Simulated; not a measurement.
```yaml
atoms:
  - { symbol: Zr, position_ang: [-0.3463, 1.7542, 0.2781] }
  - { symbol: Zr, position_ang: [-0.7580, -0.3072, -1.0918] }
  - { symbol: C, position_ang: [0.5275, -0.1145, 0.6277] }
  - { symbol: C, position_ang: [0.5769, -1.3325, 0.1860] }
```

Geometry: PBE0-D4/def2-TZVP; core potentials replace the inner electrons of Zr.

These are results of an electronic-structure code, RKS PBE0-D4/def2-TZVP, not measurements.

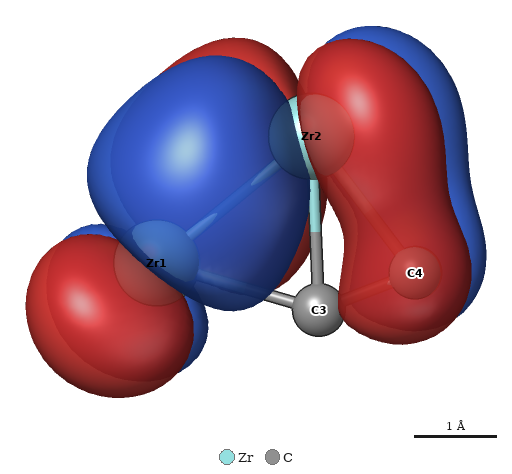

C2Zr2. The HOMO−1 at ±0.06 Å⁻³ᐟ² (red and blue are the two phases), seen at a tilt.

Where does this orbital lie, and at what energy?

Answer. It lies mainly on Zr2 (about 45 %), Zr1 (about 45 %) and C4 (about 5 %). Its energy is −4.80 eV.

Time and hardware: the PBE0-D4/def2-TZVP single point behind this (4 atoms in its input) took 2 s of wall time on 4 threads of Arm Neoverse V1. The host was shared with other jobs. The program was a development build.
